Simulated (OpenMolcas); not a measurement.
**Run report: C$_{4}$H$_{10}$Zn, excited-state calculation (part 1 of 3)**

System: C$_{4}$H$_{10}$Zn.
Method: CASPT2/ANO-S-VDZP (OpenMolcas 26.06).

The geometry comes from this level: PBE0-D4/def2-TZVP.

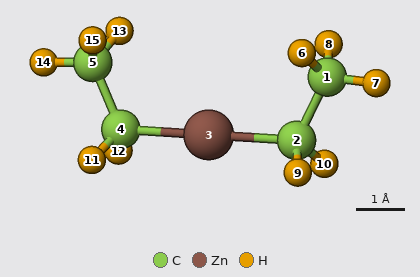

The structure as given in the input (ball-and-stick view, seen at a tilt; atoms are numbered from 1 in the order of the input). Sticks mark near contacts. Bond lengths as drawn: C–C 1.53 Å, C–H 1.09 to 1.10 Å and C–Zn 1.96 Å.

Input file:
```
&GATEWAY
  COORD
  15
  angstrom
  C        0.235270       1.980200       1.807360
  C        1.039000       0.686130       1.679060
  Zn       0.521310      -0.479880       0.193880
  C        0.000380      -1.642790      -1.292580
  C       -1.157340      -1.131600      -2.150140
  H       -0.830540       1.786550       1.957870
  H        0.570280       2.589730       2.654020
  H        0.320050       2.604740       0.913570
  H        0.961770       0.105170       2.605510
  H        2.104800       0.917890       1.568710
  H       -0.247790      -2.627070      -0.878570
  H        0.885570      -1.805020      -1.918630
  H       -0.929610      -0.166540      -2.611560
  H       -1.402420      -1.823120      -2.963990
  H       -2.070730      -0.994400      -1.564490
  BASIS=ANO-S-VDZP
  GROUP=NoSym
  RICD

&SEWARD

&RASSCF
  FILEORB=$CurrDir/step2.RasOrb
  SPIN=1
  NACTEL=4 0 0
  INACTIVE=30
  RAS2=5
  CIROOT=2 2 1
  ORBLISTING=Nothing
  ORBAPPEAR=Compact

&CASPT2
  MULTISTATE=all
  NOMULTISTATE
  SHIFT=0.3
  CONVERGENCE=0.0001
```

Machine: 1 thread of Intel Xeon @ 2.50GHz (Skylake/Cascade Lake), 160 GiB of memory available, shared host.

Launch command:
```bash
export MOLCAS_MEM=1860
pymolcas step3.inp > step3.log
```

Log:
```
--- Start Module: gateway ---

                                              &GATEWAY

                       available to each process: 1.9 GB of memory, 1 thread

++    Symmetry information:
      ---------------------

                    Character Table for C1

                             E
                    a        1  x, y, xy, Rz, z, xz, Ry, yz, Rx, I
--

++    Basis set information:
      ----------------------

      Basis set label: C.ANO-S...3S2P1D.

      Electronic valence basis set:
      ------------------
      Associated Effective Charge   6.000000 au
      Associated Actual Charge      6.000000 au
      Nuclear Model: Point charge

      Shell  nPrim  nBasis  Cartesian Spherical Contaminant
         s      10       3        X
         p       6       2        X
         d       3       1                 X

      Basis set label: ZN.ANO-S...5S4P2D1F.

      Electronic valence basis set:
      ------------------
      Associated Effective Charge  30.000000 au
      Associated Actual Charge     30.000000 au
      Nuclear Model: Point charge

      Shell  nPrim  nBasis  Cartesian Spherical Contaminant
         s      17       5        X
         p      12       4        X
         d       9       2                 X
         f       4       1                 X

      Basis set label: C.ANO-S...3S2P1D.

      Electronic valence basis set:
      ------------------
      Associated Effective Charge   6.000000 au
      Associated Actual Charge      6.000000 au
      Nuclear Model: Point charge

      Shell  nPrim  nBasis  Cartesian Spherical Contaminant
         s      10       3        X
         p       6       2        X
         d       3       1                 X

      Basis set label: H.ANO-S...2S1P.

      Electronic valence basis set:
      ------------------
      Associated Effective Charge   1.000000 au
      Associated Actual Charge      1.000000 au
      Nuclear Model: Point charge

      Shell  nPrim  nBasis  Cartesian Spherical Contaminant
         s       7       2        X
         p       3       1        X
--

++    Molecular structure info:
      -------------------------

                    ************************************************
                    **** Cartesian Coordinates / bohr, angstrom ****
                    ************************************************

     Center  Label                x              y              z                     x              y              z
        1      C1               0.444596       3.742036       3.415415              0.235270       1.980200       1.807360
        2      C2               1.963425       1.296598       3.172964              1.039000       0.686130       1.679060
        3      ZN3              0.985133      -0.906842       0.366380              0.521310      -0.479880       0.193880
        4      C4               0.000718      -3.104423      -2.442622              0.000380      -1.642790      -1.292580
        5      C5              -2.187056      -2.138414      -4.063176             -1.157340      -1.131600      -2.150140
        6      H6              -1.569493       3.376090       3.699838             -0.830540       1.786550       1.957870
        7      H7               1.077673       4.893880       5.015371              0.570280       2.589730       2.654020
        8      H8               0.604807       4.922245       1.726397              0.320050       2.604740       0.913570
        9      H9               1.817482       0.198742       4.923700              0.961770       0.105170       2.605510
       10      H10              3.977496       1.734561       2.964432              2.104800       0.917890       1.568710
       11      H11             -0.468255      -4.964443      -1.660257             -0.247790      -2.627070      -0.878570
       12      H12              1.673485      -3.410993      -3.625685              0.885570      -1.805020      -1.918630
       13      H13             -1.756708      -0.314715      -4.935133             -0.929610      -0.166540      -2.611560
       14      H14             -2.650190      -3.445197      -5.601129             -1.402420      -1.823120      -2.963990
       15      H15             -3.913113      -1.879144      -2.956458             -2.070730      -0.994400      -1.564490

                    ***************************************
                    *    InterNuclear Distances / bohr    *
                    ***************************************

               1 C1            2 C2            3 ZN3           4 C4            5 C5            6 H6
    1 C1       0.000000
    2 C2       2.888909        0.000000
    3 ZN3      5.585773        3.699880        0.000000
    4 C4       9.021509        7.399730        3.699856        0.000000
    5 C5       9.870897        9.021503        5.585742        2.888896        0.000000
    6 H6       2.066729        4.133207        5.998463        9.066004        9.542302        0.000000
    7 H7       2.070602        4.137568        7.434383       10.988829       11.938661        3.322921
    8 H8       2.066723        4.133246        5.997712        9.064935        9.548118        3.318531
    9 H9       4.088357        2.071633        4.762803        8.274916       10.112495        4.802601
   10 H10      4.088364        2.071660        4.762469        8.274464       10.118740        5.831340
   11 H11     10.119215        8.274885        4.762743        2.071643        4.088366        9.975361
   12 H12     10.112027        8.274485        4.762477        2.071659        4.088353       10.499748
   13 H13      9.541207        9.065151        5.997862        4.133235        2.066733        9.392541
   14 H14     11.938681       10.988848        7.434379        4.137585        2.070622       11.584726
   15 H15      9.549243        9.065806        5.998286        4.133208        2.066717        8.798654

               7 H7            8 H8            9 H9           10 H10          11 H11          12 H12
    7 H7       0.000000
    8 H8       3.322914        0.000000
    9 H9       4.753950        5.831364        0.000000
   10 H10      4.753590        4.803030        3.295926        0.000000
   11 H11     12.005850       10.505593        8.673613        9.275187        0.000000
   12 H12     11.999741        9.961412        9.281321        8.672649        3.295932        0.000000
   13 H13     11.583424        8.796505       10.499289        9.974155        5.831372        4.802897
   14 H14     14.005258       11.588863       12.000434       12.005205        4.753885        4.753705
   15 H15     11.590162        9.412737        9.962641       10.506069        4.802734        5.831338

              13 H13          14 H14          15 H15
   13 H13      0.000000
   14 H14      3.322917        0.000000
   15 H15      3.318535        3.322918        0.000000

                    *******************************************
                    *    InterNuclear Distances / angstrom    *
                    *******************************************

               1 C1            2 C2            3 ZN3           4 C4            5 C5            6 H6
    1 C1       0.000000
    2 C2       1.528745        0.000000
    3 ZN3      2.955864        1.957892        0.000000
    4 C4       4.773977        3.915769        1.957879        0.000000
    5 C5       5.223454        4.773974        2.955848        1.528738        0.000000
    6 H6       1.093666        2.187199        3.174250        4.797523        5.049569        0.000000
    7 H7       1.095715        2.189506        3.934106        5.815038        6.317667        1.758414
    8 H8       1.093663        2.187219        3.173853        4.796957        5.052647        1.756091
    9 H9       2.163466        1.096261        2.520367        4.378897        5.351302        2.541427
   10 H10      2.163469        1.096275        2.520190        4.378658        5.354607        3.085812
   11 H11      5.354858        4.378880        2.520335        1.096266        2.163470        5.278734
   12 H12      5.351054        4.378669        2.520194        1.096275        2.163463        5.556227
   13 H13      5.048989        4.797071        3.173932        2.187214        1.093668        4.970318
   14 H14      6.317678        5.815048        3.934104        2.189516        1.095726        6.130373
   15 H15      5.053242        4.797418        3.174156        2.187199        1.093659        4.656047

               7 H7            8 H8            9 H9           10 H10          11 H11          12 H12
    7 H7       0.000000
    8 H8       1.758410        0.000000
    9 H9       2.515682        3.085825        0.000000
   10 H10      2.515492        2.541654        1.744129        0.000000
   11 H11      6.353222        5.559320        4.589878        4.908218        0.000000
   12 H12      6.349989        5.271352        4.911464        4.589368        1.744132        0.000000
   13 H13      6.129684        4.654910        5.555985        5.278095        3.085829        2.541584
   14 H14      7.411264        6.132562        6.350356        6.352881        2.515648        2.515552
   15 H15      6.133249        4.981006        5.272003        5.559572        2.541497        3.085811

              13 H13          14 H14          15 H15
   13 H13      0.000000
   14 H14      1.758412        0.000000
   15 H15      1.756093        1.758413        0.000000

                    **************************************
                    *    Valence Bond Angles / degree    *
                    **************************************
                          Atom centers                 Phi
                      2 C2       1 C1       6 H6       111.96
                      2 C2       1 C1       7 H7       112.02
                      2 C2       1 C1       8 H8       111.97
                      6 H6       1 C1       7 H7       106.87
                      6 H6       1 C1       8 H8       106.81
                      7 H7       1 C1       8 H8       106.86
                      1 C1       2 C2       9 H9       109.92
                      1 C1       2 C2      10 H10      109.91
                      9 H9       2 C2      10 H10      105.40
                      5 C5       4 C4      11 H11      109.92
                      5 C5       4 C4      12 H12      109.91
                     11 H11      4 C4      12 H12      105.40
                      4 C4       5 C5      13 H13      111.97
                      4 C4       5 C5      14 H14      112.02
                      4 C4       5 C5      15 H15      111.96
                     13 H13      5 C5      14 H14      106.86
                     13 H13      5 C5      15 H15      106.81
                     14 H14      5 C5      15 H15      106.86

           ***************************************************************
           *              Valence Dihedral Angles / degree               *
           ***************************************************************
                    Atom centers                       Phi1     Phi2     Theta
           6 H6       1 C1       2 C2       9 H9        111.96   109.92   -62.24
           6 H6       1 C1       2 C2      10 H10       111.96   109.91  -177.81
           7 H7       1 C1       2 C2       9 H9        112.02   109.92    57.80
           7 H7       1 C1       2 C2      10 H10       112.02   109.91   -57.77
           8 H8       1 C1       2 C2       9 H9        111.97   109.92   177.84
           8 H8       1 C1       2 C2      10 H10       111.97   109.91    62.27
          11 H11      4 C4       5 C5      13 H13       109.92   111.97  -177.83
          11 H11      4 C4       5 C5      14 H14       109.92   112.02   -57.79
          11 H11      4 C4       5 C5      15 H15       109.92   111.96    62.24
          12 H12      4 C4       5 C5      13 H13       109.91   111.97   -62.26
          12 H12      4 C4       5 C5      14 H14       109.91   112.02    57.78
          12 H12      4 C4       5 C5      15 H15       109.91   111.96   177.82
--

            Nuclear Potential Energy            319.73330556 au

--- Stop Module: gateway /rc=_RC_ALL_IS_WELL_ ---
--- Module gateway spent 2 seconds ---

--- Start Module: seward ---

                                              &SEWARD

                       available to each process: 1.9 GB of memory, 1 thread

               SEWARD will generate:
                  Multipole Moment integrals up to order  2
                  Kinetic Energy integrals
                  Nuclear Attraction integrals (point charge)
                  One-Electron Hamiltonian integrals
                  Velocity integrals
                  Orbital angular momentum around (  0.5280  -0.4861   0.1964 )
                  Velocity quadrupole around (  0.5280  -0.4861   0.1964 )
                  RI decomposed two-electron repulsion integrals stored Cholesky style
                   - acCD auxiliary basis
                   - CD Threshold:   1.00E-04

                   Integrals are discarded if absolute value <: 1.00E-14
                   Integral cutoff threshold is set to       <: 1.00E-16

            Nuclear Potential Energy            319.73330556 au

      Basis set specifications :
      Symmetry species         a
      Basis functions          140

--- Stop Module: seward /rc=_RC_ALL_IS_WELL_ ---
--- Module seward spent 6 seconds ---

--- Start Module: rasscf ---
```

Run time: the OpenMolcas run behind this (15 atoms in its input) needed 38 s on one thread of Intel Xeon Platinum 8259CL (Skylake/Cascade Lake). The machine was shared with other jobs.
